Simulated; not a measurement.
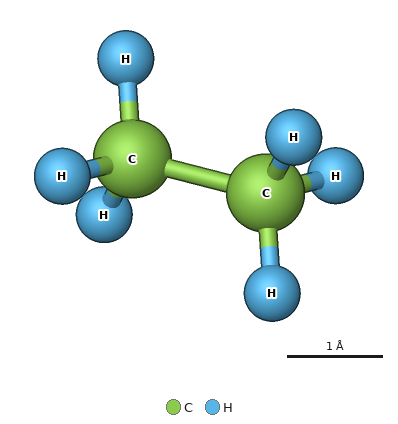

**Figure 1.** The starting structure (ball-and-stick view, seen at a tilt).

# Geometry relaxation of C₂H₆

- system: C₂H₆, SMILES CC
- method: PBE0/def2-SVP, RKS

The geometry comes from this level: PBE0-D4/def2-TZVP. Figures and captions count atoms from 1; the log counts them from 0 in places.

### What the program printed
```
The last accepted step is kept in runs//last_step.txt (removed where the run ends without a failure and the disk answers)
Functional definition: PBE0
  name "PBE0"
  parameter a = 0.25
  parameter kappa = 0.804
  parameter beta = 0.06672455060314922
  exchange = (1 - a)*pbe_x(kappa = kappa, mu = beta*pi^2/3) + a*exact_x
  correlation = pbe_c(beta = beta)
658 factors; integrals over basis functions are off by at most 3.2e-4 eV
mean field evaluation 1: about -2162.8726 eV, gradient 4.4e1 eV
mean field evaluation 2: about -2161.7458 eV, gradient 4.8e1 eV
mean field evaluation 4: about -2167.7669 eV, gradient 2.6e-1 eV
mean field evaluation 8: about -2167.7625 eV, gradient 6.4e-4 eV
mean field -2167.76254969 eV, -79.6638043389 hartree, gradient 4.8e-6 eV, S^2 0.000000; 0 other end points of the search recorded, 0 dependent functions left out
the calculation of the forces begins
reference -2167.76257034 eV, -79.6638050979 hartree; 9, 9 occupied and 49, 49 virtual orbitals, 658 factors
relax step   1: F+E_penalty+E_count = -2167.76254969 eV  Δ(F+E_penalty+E_count) = +0.000e0 eV  max|allowed force component| = 2.937e-1 eV/Å  Δτ_max = 0.0000 Å  (21 SCF iters, accepted)
these checks for a lower state are left out or cut short: starts, cluster_reference, orbital_swaps, neighbouring_geometries, increment
658 factors; integrals over basis functions are off by at most 3.4e-4 eV
mean field evaluation 16: about -2167.7698 eV, gradient 2.6e-2 eV
mean field -2167.76981109 eV, -79.6640711903 hartree, gradient 2.5e-5 eV, S^2 0.000000; 0 other end points of the search recorded, 0 dependent functions left out
the calculation of the forces begins
reference -2167.76983173 eV, -79.6640719491 hartree; 9, 9 occupied and 49, 49 virtual orbitals, 658 factors
relax step   2: F+E_penalty+E_count = -2167.76981109 eV  Δ(F+E_penalty+E_count) = -7.261e-3 eV  max|allowed force component| = 9.875e-2 eV/Å  Δτ_max = 0.0071 Å  (19 SCF iters, accepted)
these checks for a lower state are left out or cut short: starts, cluster_reference, orbital_swaps, neighbouring_geometries, increment
658 factors; integrals over basis functions are off by at most 3.4e-4 eV
mean field -2167.77039102 eV, -79.6640925023 hartree, gradient 1.5e-5 eV, S^2 0.000000; 0 other end points of the search recorded, 0 dependent functions left out
the calculation of the forces begins
reference -2167.77041165 eV, -79.6640932606 hartree; 9, 9 occupied and 49, 49 virtual orbitals, 658 factors
relax step   3: F+E_penalty+E_count = -2167.77039102 eV  Δ(F+E_penalty+E_count) = -5.799e-4 eV  max|allowed force component| = 1.577e-2 eV/Å  Δτ_max = 0.0024 Å  (18 SCF iters, accepted)
these checks for a lower state are left out or cut short: starts, cluster_reference, orbital_swaps, neighbouring_geometries, increment
658 factors; integrals over basis functions are off by at most 3.4e-4 eV
mean field -2167.77039786 eV, -79.6640927539 hartree, gradient 1.5e-5 eV, S^2 0.000000; 0 other end points of the search recorded, 0 dependent functions left out
the calculation of the forces begins
reference -2167.77041850 eV, -79.6640935122 hartree; 9, 9 occupied and 49, 49 virtual orbitals, 658 factors
relax step   4: F+E_penalty+E_count = -2167.77039786 eV  Δ(F+E_penalty+E_count) = -6.844e-6 eV  max|allowed force component| = 1.624e-4 eV/Å  Δτ_max = 0.0003 Å  (15 SCF iters, accepted)
658 factors; integrals over basis functions are off by at most 3.4e-4 eV
mean field evaluation 32: about -2161.7126 eV, gradient 4.8e1 eV
```

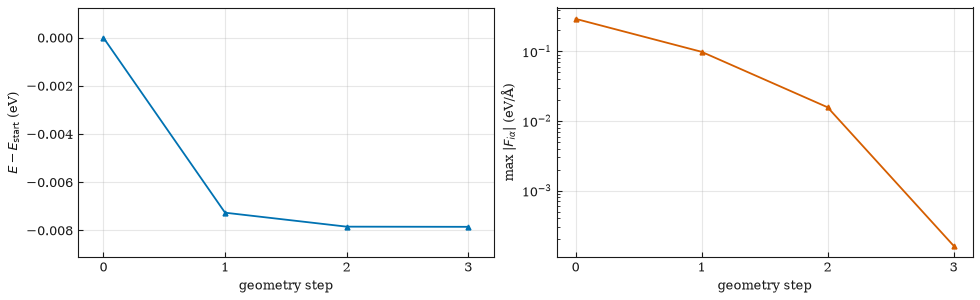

**Figure 2.** Progress of the relaxation, step by step (the first geometry is step 0 here and step 1 in the log). The largest moves after the best rigid fit, 0.010 Å, are those of H3, H4, H5, H6, H7 and H8. C stays in place. Distances before and after: C1–H3 1.093 → 1.101 Å. The energy falls by 0.008 eV in 3 geometry steps. The largest force component goes from 0.29 to 0.00016 eV/Å. (Atoms are counted from 1 in the order of the input.)

```
mean field -2167.77039786 eV, -79.6640927539 hartree, gradient 1.5e-5 eV, S^2 0.000000; 1 other end points of the search recorded, 0 dependent functions left out
the calculation of the forces begins
reference -2167.77041850 eV, -79.6640935122 hartree; 9, 9 occupied and 49, 49 virtual orbitals, 658 factors
Total energy: -2167.77041850 eV, -79.6640935122 hartree
Atom 0 at    -0.326867     0.132242    -0.672731 Å, force    -0.000010     0.000005    -0.000042 eV/Å
Atom 1 at     0.326867    -0.132242     0.672731 Å, force     0.000007    -0.000003     0.000032 eV/Å
Atom 2 at     0.071169    -0.533177    -1.454827 Å, force    -0.000089     0.000046    -0.000141 eV/Å
Atom 3 at    -1.416020    -0.025926    -0.632518 Å, force    -0.000060     0.000036    -0.000158 eV/Å
Atom 4 at    -0.159351     1.167665    -1.008480 Å, force    -0.000078     0.000009    -0.000153 eV/Å
Atom 5 at    -0.071158     0.533187     1.454824 Å, force     0.000086    -0.000047     0.000147 eV/Å
Atom 6 at     1.416022     0.025911     0.632514 Å, force     0.000060    -0.000032     0.000162 eV/Å
Atom 7 at     0.159338    -1.167660     1.008487 Å, force     0.000085    -0.000014     0.000153 eV/Å
Dipole moment:    -0.000000    -0.000000     0.000000 e Å
```

### Trajectory as extended XYZ (Å, eV, eV/Å), 4 frames, from step=1 to step=4
```
8
Properties=species:S:1:pos:R:3:forces:R:3 step=1 energy=-2167.76255
C    -0.3268    0.1322   -0.6725    0.1330  -0.0536   0.2690
C     0.3268   -0.1322    0.6725   -0.1330   0.0542  -0.2699
H     0.0705   -0.5296   -1.4459    0.0952  -0.1698  -0.2210
H    -1.4071   -0.0257   -0.6290   -0.2934  -0.0381  -0.0061
H    -0.1586    1.1602   -1.0024    0.0353   0.2739  -0.1050
H    -0.0704    0.5296    1.4459   -0.0956   0.1711   0.2216
H     1.4071    0.0256    0.6289    0.2937   0.0381   0.0064
H     0.1585   -1.1601    1.0025   -0.0353  -0.2758   0.1051
8
Properties=species:S:1:pos:R:3:forces:R:3 step=2 energy=-2167.76981
C    -0.3270    0.1323   -0.6731    0.0483  -0.0196   0.0985
C     0.3270   -0.1323    0.6731   -0.0483   0.0198  -0.0988
H     0.0712   -0.5324   -1.4524    0.0230  -0.0432  -0.0601
H    -1.4138   -0.0260   -0.6313   -0.0773  -0.0091  -0.0049
H    -0.1590    1.1659   -1.0067    0.0075   0.0713  -0.0303
H    -0.0711    0.5324    1.4524   -0.0231   0.0434   0.0603
H     1.4138    0.0259    0.6313    0.0774   0.0091   0.0050
H     0.1590   -1.1658    1.0068   -0.0075  -0.0717   0.0303
8
Properties=species:S:1:pos:R:3:forces:R:3 step=3 energy=-2167.77039
C    -0.3267    0.1322   -0.6725   -0.0076   0.0031  -0.0157
C     0.3267   -0.1322    0.6725    0.0076  -0.0031   0.0158
H     0.0714   -0.5333   -1.4546   -0.0019   0.0022   0.0008
H    -1.4160   -0.0260   -0.6322    0.0024   0.0007  -0.0015
H    -0.1592    1.1677   -1.0082   -0.0012  -0.0027  -0.0005
H    -0.0713    0.5333    1.4546    0.0018  -0.0022  -0.0008
H     1.4160    0.0260    0.6322   -0.0024  -0.0007   0.0015
H     0.1592   -1.1677    1.0082    0.0012   0.0027   0.0004
8
Properties=species:S:1:pos:R:3:forces:R:3 step=4 energy=-2167.77040
C    -0.3269    0.1322   -0.6727    0.0000   0.0000   0.0000
C     0.3269   -0.1322    0.6727    0.0000   0.0000   0.0000
H     0.0712   -0.5332   -1.4548   -0.0001   0.0000  -0.0001
H    -1.4160   -0.0259   -0.6325   -0.0001   0.0000  -0.0002
H    -0.1594    1.1677   -1.0085   -0.0001   0.0000  -0.0002
H    -0.0712    0.5332    1.4548    0.0001   0.0000   0.0001
H     1.4160    0.0259    0.6325    0.0001   0.0000   0.0002
H     0.1593   -1.1677    1.0085    0.0001   0.0000   0.0002
```

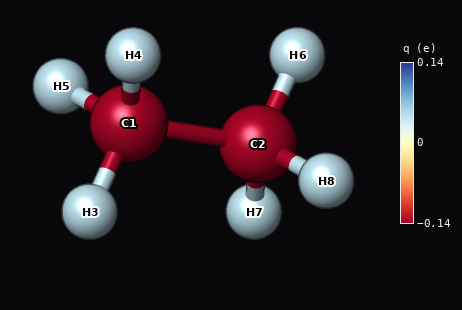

**Figure 3.** Mulliken charges, as the colour of each atom (ball-and-stick view, seen at a tilt; atoms are numbered from 1 in the order of the input). By element: C −0.14 and H +0.05 e.

The run was set up as follows.

### The input
```yaml
crystal:
  periodic: [false, false, false]
  atoms:
    - {symbol: C, position_ang: [-0.326800, 0.132200, -0.672500]}
    - {symbol: C, position_ang: [0.326800, -0.132200, 0.672500]}
    - {symbol: H, position_ang: [0.070500, -0.529600, -1.445900]}
    - {symbol: H, position_ang: [-1.407100, -0.025700, -0.629000]}
    - {symbol: H, position_ang: [-0.158600, 1.160200, -1.002400]}
    - {symbol: H, position_ang: [-0.070400, 0.529600, 1.445900]}
    - {symbol: H, position_ang: [1.407100, 0.025600, 0.628900]}
    - {symbol: H, position_ang: [0.158500, -1.160100, 1.002500]}
basis:
  gaussian: {orbitals: def2-SVP}
hamiltonian: {xc: {name: PBE0}}
relax: {}
```

Launched with:
```bash
dft run run.yaml --threads 1 --pin off --max-ram 3480MiB --events-out events.jsonl --progress --plain --runs-dir runs
```

### Summary

| quantity | value |
| --- | --- |
| outcome | converged |
| total energy | −79.664094 hartree |
| basis functions | 58 |
| largest force | 0.000 eV/Å |
| SCF solution under orbital rotations | stable |
| dipole moment | 0.00 D |
| hardware | 1 thread of Arm Neoverse V1, 24 GiB of memory available, shared host |
| wall time | 5.7 s |
| peak memory | 0.1 GiB |
